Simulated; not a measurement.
A series of calculations on BSiHCl$_{6}$

### Relaxation

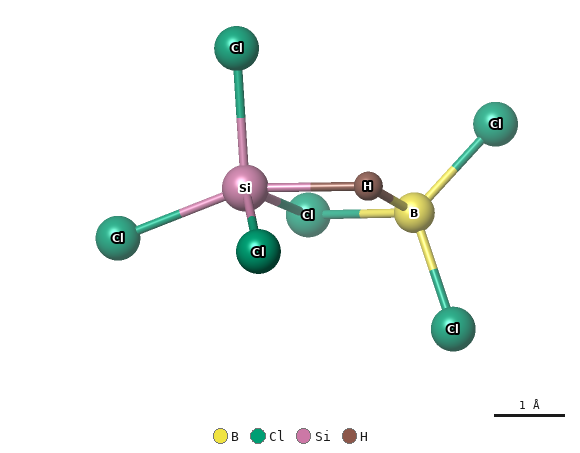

This is the input geometry for a relaxation of BSiHCl6 (started from a transition state, displaced along its imaginary mode). A ball-and-stick model, seen at a tilt.

Theory: RKS PBE0-D4/def2-TZVP.

Input file:
```yaml
crystal:
  periodic: [false, false, false]
  atoms:
    - {symbol: B, position_ang: [-1.409435, -0.044464, 0.032779]}
    - {symbol: Cl, position_ang: [-0.281235, -1.368536, 1.015953]}
    - {symbol: Cl, position_ang: [-2.101368, -0.842237, -1.413070]}
    - {symbol: Cl, position_ang: [-2.470170, 0.856929, 1.152105]}
    - {symbol: Si, position_ang: [1.155678, -0.001186, 0.011043]}
    - {symbol: H, position_ang: [-0.462794, 0.711784, -0.318400]}
    - {symbol: Cl, position_ang: [1.574558, 1.402975, 1.405278]}
    - {symbol: Cl, position_ang: [2.665818, -1.402880, 0.042319]}
    - {symbol: Cl, position_ang: [1.328847, 0.687515, -1.927907]}
basis:
  gaussian: {orbitals: def2-TZVP}
hamiltonian: {xc: pbe0, dispersion: d4}
relax: {f_tol: 0.005, max_steps: 200}
```

Run as
```bash
dft run in.yaml --threads 4 --pin off --events-out ev --progress --plain --max-ram 63488MiB --backend cuda --devices 0, --max-vram 37GiB
```

Predict the outcome.

Answer. The largest move after the best rigid fit is that of H6, 1.00 Å. By element the largest moves are H 1.00 Å, B 0.98 Å, Cl 0.98 Å, Si 0.76 Å. Near-neighbour distances that change, for instance: Si5–H6 1.799 → 3.512 Å, B1–Si5 2.566 → 4.056 Å, B1–Cl2 1.998 → 3.458 Å, Cl2–Cl3 3.081 → 3.966 Å. Bonds break, among them: B1–Cl2 (2.00 → 3.46 Å). Among the angles between lasting bonds that change: Cl2–Si5–Cl9 133.1° → 109.3°, Cl2–Si5–Cl8 92.8° → 109.4°, Cl3–B1–H6 109.4° → 119.6°. Over 29 accepted moves (33 points after the start) the energy falls by 26.8 kcal/mol. Largest force component: 0.44 eV/Å at the start, 0.00044 eV/Å at the end. The line search rejected the trial steps at points 14, 17, 23, 32 of the run, counted from 0. The forces were under the threshold at step 12 (counted from 0), but the run went on from there.

The structure at the end:

```xyz
9

B    -2.1311    0.5828   -0.1794
Cl    0.3355   -1.6095    0.8544
Cl   -2.5695   -0.3830   -1.5512
Cl   -3.0102    0.4610    1.3104
Si    1.7911   -0.4002    0.1350
H    -1.2281    1.3478   -0.2655
Cl    1.7726    1.3439    1.1562
Cl    3.5845   -1.3015    0.3644
Cl    1.4551   -0.0414   -1.8241
```

After the run, drawn alike:

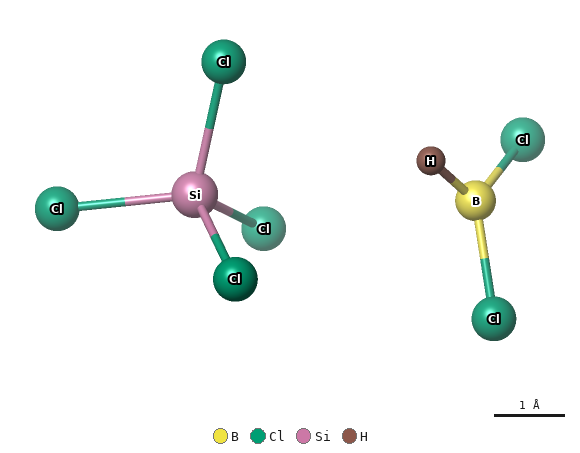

### Relaxation

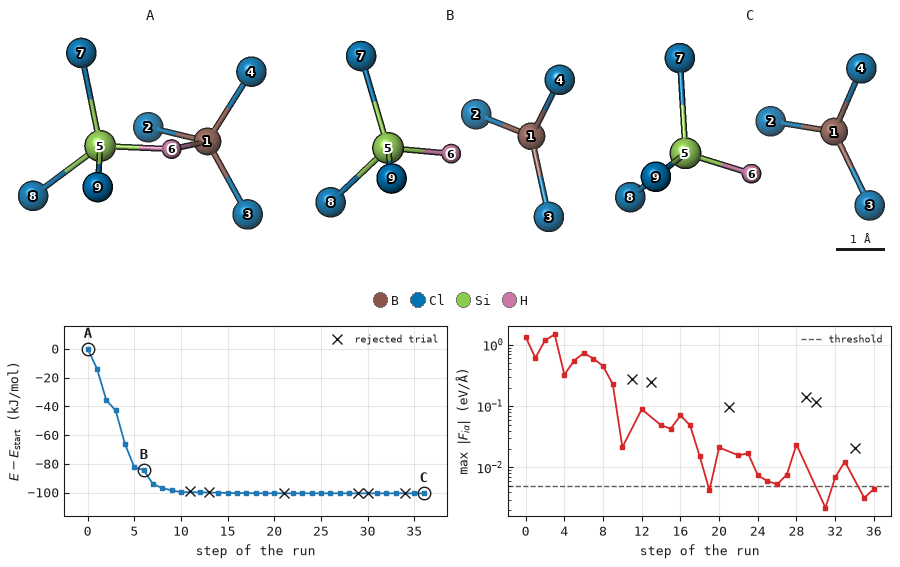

Frames of a relaxation of BSiHCl₆ (started from a transition state, displaced along its imaginary mode), marked on the history of the run. Style: ball-and-stick. Shown at a tilt.

Theory: RKS PBE0-D4/def2-TZVP. Settings: force threshold 0.005 eV/Å; at most 200 steps.

**What happens along the run?**

After 30 accepted moves (36 points after the start) the energy has fallen by 100.5 kJ/mol. The largest force component goes from 1.3 to 0.0044 eV/Å. The line search rejected the trial steps at points 11, 13, 21, 29, 30, 34 of the run, counted from 0. The forces were under the threshold at step 19 (counted from 0), but the run went on from there. The largest move after the best rigid fit is that of Cl9, 1.08 Å. Largest moves by element: Cl 1.08 Å, B 0.91 Å, H 0.77 Å, Si 0.68 Å. Near-neighbour distances that change, for instance: B1–H6 1.389 → 2.949 Å, B1–Si5 2.527 → 3.964 Å, Cl2–Si5 2.626 → 3.959 Å, Cl2–Cl8 3.153 → 3.963 Å. Bonds break, among them: B1–H6 (1.39 → 2.95 Å). Among the angles between lasting bonds that change: H6–Si5–Cl8 133.3° → 109.4°, H6–Si5–Cl9 89.1° → 109.1°, Cl8–Si5–Cl9 102.2° → 109.6°. From step 0 to 6: Cl2 moves most (0.79 Å), energy −84.4 kJ/mol. From step 6 to 36: Cl9 moves most (0.78 Å), energy −16.2 kJ/mol.

```
step  E − E(0), kJ/mol  largest force component, eV/Å      note
   0              0.00                         1.3391          
   1            -13.82                         0.6112          
   2            -35.82                         1.1799          
   3            -42.87                         1.4743          
   4            -66.27                         0.3241          
   5            -82.37                         0.5514          
   6            -84.36                         0.7315          
   7            -94.10                         0.5946          
   8            -96.86                         0.4495          
   9            -98.48                         0.2286          
  10            -99.68                         0.0214          
  11            -99.00                         0.2753  rejected
  13            -99.74                         0.2460  rejected
  14           -100.08                         0.0487          
  15           -100.25                         0.0428          
  17           -100.37                         0.0488          
  18           -100.47                         0.0151          
  20           -100.49                         0.0212          
  21           -100.39                         0.0979  rejected
  22           -100.50                         0.0158          
  24           -100.51                         0.0074          
  25           -100.51                         0.0060          
  26           -100.51                         0.0053          
  28           -100.52                         0.0236          
  29           -100.27                         0.1426  rejected
  31           -100.52                         0.0022          
  32           -100.53                         0.0069          
  33           -100.53                         0.0125          
  35           -100.54                         0.0032          
  36           -100.54                         0.0044
```

### Reaction

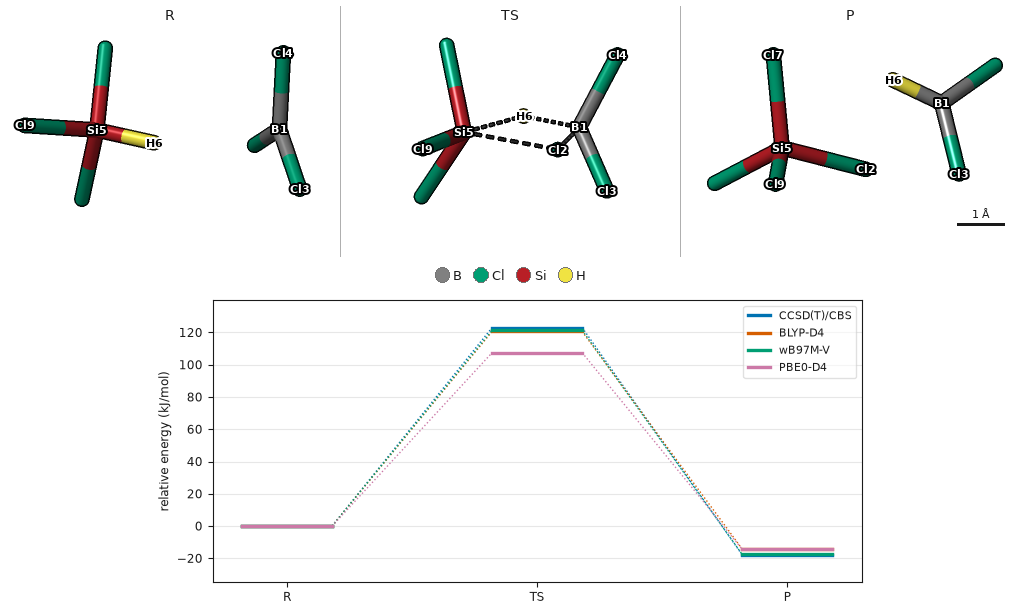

A reaction step of BSiHCl6, with its energy diagram. Style: stick. Shown at a tilt. Dashed sticks mark bonds that form or break.

Stationary points at PBE0-D4/def2-TZVP, single-point energies with CCSD(T)/CBS, BLYP-D4, wB97M-V, PBE0-D4 (def2-TZVPP where no basis is named). The energies are electronic, without zero-point or thermal terms, and both ends are the minima reached downhill from the saddle, with any fragments still in contact. CCSD(T)/CBS stands for a frozen-core estimate: MP2 correlation extrapolated from def2-TZVPP and def2-QZVPP, CCSD(T) minus MP2 from the smaller set.

Question: What happens, and what does it cost?

Answer: Counted by bonded pieces, R holds BCl₃ + SiHCl₃ and P holds BHCl₂ + SiCl₄. From R over the saddle to P, bonds form: B–H (2.95 → 1.32 → 1.19 Å), Cl–Si (3.96 → 2.42 → 2.02 Å). Bonds break: B–Cl (1.74 → 1.90 → 3.46 Å), H–Si (1.47 → 1.64 → 3.51 Å). The saddle has one imaginary mode, 132i cm⁻¹. With CCSD(T)/CBS the barrier is 123.1 kJ/mol from R and 140.9 kJ/mol from P, and P lies 17.9 kJ/mol below R.

```
      level  barrier from R (kJ/mol)  barrier from P (kJ/mol)  P less R (kJ/mol)
CCSD(T)/CBS                    123.1                    140.9              −17.9
    BLYP-D4                    120.6                    134.9              −14.3
    wB97M-V                    121.4                    138.9              −17.5
    PBE0-D4                    107.5                    121.8              −14.3
```

Against CCSD(T)/CBS, wB97M-V comes closest on the barrier from R (−1.7 kJ/mol) and PBE0-D4 misses most (−15.6 kJ/mol).

Limits of the set-up: the start holds two separate molecules, 2.9 Å apart at their closest, whose relative position is a soft coordinate.

Wall times with 9 atoms in the input, where recorded: BLYP-D4/def2-TZVPP (3 runs), 1.5 to 2 s each; PBE0-D4/def2-TZVPP (3 runs), 1.7 to 2.3 s each; wB97M-V/def2-TZVPP (3 runs), 2.6 to 3.2 s each; PBE0-D4/def2-TZVP vibrational analysis (3 runs), 46 to 66 s each; PBE0-D4/def2-TZVP (2 runs), 42 to 60 s each. They ran on one NVIDIA H100 GPU, with 4 threads of AMD EPYC 7R13. Each time covers all that its run computed. The hosts and some GPUs were shared, and the program was a development build.
